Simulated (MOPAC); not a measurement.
# PM6 run of C2H2ClSe− (SMILES C=C(Cl)[Se-])

Aim: the electrostatic solvation energy at fixed shape (COSMO, dmso) of C2H2ClSe− at PM6, from 2 runs. 

The results are computed with MOPAC 23.2.5.

7 further runs of the same task are left out: 2 that didn't finish, 5 set aside as unsound or not needed.

### Step 1. Starting point

The species is C2H2ClSe− (6 atoms), meant as a singlet with charge -1. As SMILES, `C=C(Cl)[Se-]`. Geometry: a GFN2-xTB relaxation, a rough one for these elements and not checked as a minimum.

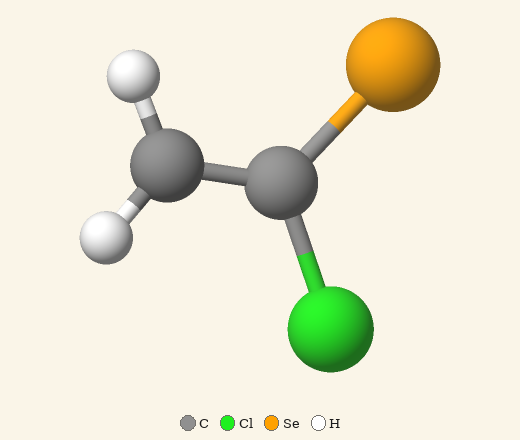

Viewed from a chosen angle; carbon grey, chlorine green, selenium orange, hydrogen white.

### Step 2. Energy and gradient at PM6

File mol.mop:

```
PM6 GRADIENTS DISP CHARGE=-1 1SCF BONDS AUX(PRECISION=9) THREADS=1


C      0.602270 +1     0.080310 +1     0.510290 +1
C     -0.403800 +1    -0.058580 +1    -0.343140 +1
Cl    -1.364610 +1     1.356570 +1    -0.687360 +1
Se    -0.883550 +1    -1.629610 +1    -1.210010 +1
H      1.216880 +1    -0.770130 +1     0.747260 +1
H      0.832820 +1     1.021430 +1     0.982950 +1
```

The run is started by

```
$ mopac mol.mop
```

mol.out:

```text
MOPAC v23.2.5
PM6 CALCULATION RESULTS
[...]
           Empirical Formula: C2 H2 Cl Se  =     6 atoms
      MOLECULAR POINT GROUP   :   Cs
[...]
     SCF FIELD WAS ACHIEVED
[...]
     *    WARNING - An energy term is incorrect or missing!
     *    FINAL HEAT OF FORMATION     =    -38.41190 KCAL/MOL
     *    SUM OF CONTRIBUTIONS TO HoF =    -38.41949 KCAL/MOL
     *                     DIFFERENCE =      0.00759 KCAL/MOL
          TOTAL ENERGY            =       -669.69834 EV
          ELECTRONIC ENERGY       =      -1802.28477 EV
          CORE-CORE REPULSION     =       1132.58643 EV
          COSMO AREA              =        118.10 SQUARE ANGSTROMS
          COSMO VOLUME            =        106.66 CUBIC ANGSTROMS
          GRADIENT NORM           =         43.01097          =       17.55915 PER ATOM
          IONIZATION POTENTIAL    =          3.371802 EV
          HOMO LUMO ENERGIES (EV) =         -3.372  5.143
          NO. OF FILLED LEVELS    =         12
          MOLECULAR WEIGHT        =        140.4508         POINT GROUP:  Cs
[...]
                             CARTESIAN COORDINATES
   1    C        0.602270000     0.080310000     0.510290000
   2    C       -0.403800000    -0.058580000    -0.343140000
   3   Cl       -1.364610000     1.356570000    -0.687360000
   4   Se       -0.883550000    -1.629610000    -1.210010000
   5    H        1.216880000    -0.770130000     0.747260000
   6    H        0.832820000     1.021430000     0.982950000
           Empirical Formula: C2 H2 Cl Se  =     6 atoms
      MOLECULAR POINT GROUP   :   Cs
[...]
              NET ATOMIC CHARGES AND DIPOLE CONTRIBUTIONS
  ATOM NO.   TYPE          CHARGE      No. of ELECS.   s-Pop       p-Pop       d-Pop
    1          C          -0.536820        4.5368     1.11070     3.42612
    2          C           0.140960        3.8590     1.14336     2.71568
    3         Cl          -0.241732        7.2417     1.98851     5.24706     0.00617
    4         Se          -0.683001        6.6830     1.99391     4.68909
    5          H           0.171969        0.8280     0.82803
    6          H           0.148623        0.8514     0.85138
 DIPOLE           X         Y         Z       TOTAL
 POINT-CHG.     0.368     0.879     0.566     1.109
 HYBRID         0.030     0.608     0.210     0.643
 SUM            0.399     1.487     0.776     1.724
[...]
 * JOB ENDED NORMALLY *
[...]
```

It took 0.04 s on 1 thread of Arm Neoverse N1, shared host.

### Step 3. Energy and gradient at PM6 (COSMO dmso)

File mol.sdf:

```

     RDKit          3D

  6  5  0  0  0  0  0  0  0  0999 V2000
    0.6023    0.0803    0.5103 C   0  0  0  0  0  0  0  0  0  0  0  0
   -0.4038   -0.0586   -0.3431 C   0  0  0  0  0  0  0  0  0  0  0  0
   -1.3646    1.3566   -0.6874 Cl  0  0  0  0  0  0  0  0  0  0  0  0
   -0.8835   -1.6296   -1.2100 Se  0  0  0  0  0  1  0  0  0  0  0  0
    1.2169   -0.7701    0.7473 H   0  0  0  0  0  0  0  0  0  0  0  0
    0.8328    1.0214    0.9829 H   0  0  0  0  0  0  0  0  0  0  0  0
  2  1  2  0
  3  2  1  0
  4  2  1  0
  5  1  1  0
  6  1  1  0
M  CHG  1   4  -1
M  END
$$$$
```

File c2h2clse.mop:

```
PM6 PRECISE DISP 1SCF CHARGE=-1 EPS=46.8 GRADIENTS AUX(PRECISION=6) THREADS=1 CHARGE=-1


C   0.60230 1  0.08030 1  0.51030 1
C  -0.40380 1 -0.05860 1 -0.34310 1
Cl -1.36460 1  1.35660 1 -0.68740 1
Se -0.88350 1 -1.62960 1 -1.21000 1
H   1.21690 1 -0.77010 1  0.74730 1
H   0.83280 1  1.02140 1  0.98290 1
```

The run is started by

```
$ obabel mol.sdf -omop -xk "PM6 PRECISE DISP 1SCF CHARGE=-1 EPS=46.8 GRADIENTS AUX(PRECISION=6) THREADS=1" -O c2h2clse.mop
$ mopac c2h2clse.mop
```

c2h2clse.out:

```text
MOPAC v23.2.5
PM6 CALCULATION RESULTS
[...]
           Empirical Formula: C2 H2 Cl Se  =     6 atoms
      MOLECULAR POINT GROUP   :   Cs
[...]
     SCF FIELD WAS ACHIEVED
[...]
     *    WARNING - An energy term is incorrect or missing!
     *    FINAL HEAT OF FORMATION     =   -102.81578 KCAL/MOL
     *    SUM OF CONTRIBUTIONS TO HoF =   -102.82333 KCAL/MOL
     *                     DIFFERENCE =      0.00756 KCAL/MOL
          VAN DER WAALS AREA      =        118.10 SQUARE ANGSTROMS
          TOTAL ENERGY            =       -672.49115 EV
          ELECTRONIC ENERGY       =       -514.14221 EV
          CORE-CORE REPULSION     =       -158.34894 EV
          DIELECTRIC ENERGY       =         -2.92348 EV
          COSMO AREA              =        118.10 SQUARE ANGSTROMS
          COSMO VOLUME            =        106.66 CUBIC ANGSTROMS
          GRADIENT NORM           =         20.45638          =       8.35128 PER ATOM
[...]
          NO. OF FILLED LEVELS    =         12
[...]
                             CARTESIAN COORDINATES
   1    C        0.602300000     0.080300000     0.510300000
   2    C       -0.403800000    -0.058600000    -0.343100000
   3   Cl       -1.364600000     1.356600000    -0.687400000
   4   Se       -0.883500000    -1.629600000    -1.210000000
   5    H        1.216900000    -0.770100000     0.747300000
   6    H        0.832800000     1.021400000     0.982900000
           Empirical Formula: C2 H2 Cl Se  =     6 atoms
      MOLECULAR POINT GROUP   :   Cs
[...]
              NET ATOMIC CHARGES AND DIPOLE CONTRIBUTIONS
  ATOM NO.   TYPE          CHARGE      No. of ELECS.   s-Pop       p-Pop       d-Pop
    1          C          -0.408057        4.4081     1.12420     3.28386
    2          C           0.018357        3.9816     1.13322     2.84842
    3         Cl          -0.187496        7.1875     1.98902     5.19224     0.00623
    4         Se          -0.786644        6.7866     1.99362     4.79302
    5          H           0.182995        0.8170     0.81700
    6          H           0.180846        0.8192     0.81915
 DIPOLE           X         Y         Z       TOTAL
 POINT-CHG.     1.256     2.245     1.699     3.083
 HYBRID        -0.024     0.472     0.126     0.489
 SUM            1.232     2.718     1.825     3.498
[...]
 * JOB ENDED NORMALLY *
[...]
```

Run time: 0.04 s. Hardware: 1 thread of Arm Neoverse N1, shared host.

### Step 4. Results

At PM6:

```
                                              quantity            value
                               gas phase: total energy     -24.61096 Eh
                                gas phase: HOMO energy         -3.37 eV
                                gas phase: LUMO energy          5.14 eV
                              gas phase: HOMO–LUMO gap          8.52 eV
  gas phase: heat of formation at this unrelaxed shape   -38.4 kcal/mol
                   gas phase: largest force on an atom       1.405 eV/Å
                             COSMO, dmso: total energy     -24.71359 Eh
                              COSMO, dmso: HOMO energy         -8.70 eV
                              COSMO, dmso: LUMO energy          0.27 eV
                            COSMO, dmso: HOMO–LUMO gap          8.98 eV
COSMO, dmso: heat of formation at this unrelaxed shape  -102.8 kcal/mol
                 COSMO, dmso: largest force on an atom       0.576 eV/Å
      energy change from gas to solvent at fixed shape        -2.793 eV
```

**Reading.** The solvent model (COSMO, dmso) lowers the energy by 2.79 eV (−269 kJ/mol) at the same shape. It holds the electrostatic part alone, without cavity or dispersion terms. The largest force (COSMO, dmso) is 0.58 eV/Å: the shape isn't a stationary point for this species at this level. The largest force (gas phase) is 1.40 eV/Å: the shape isn't a stationary point for this species at this level.
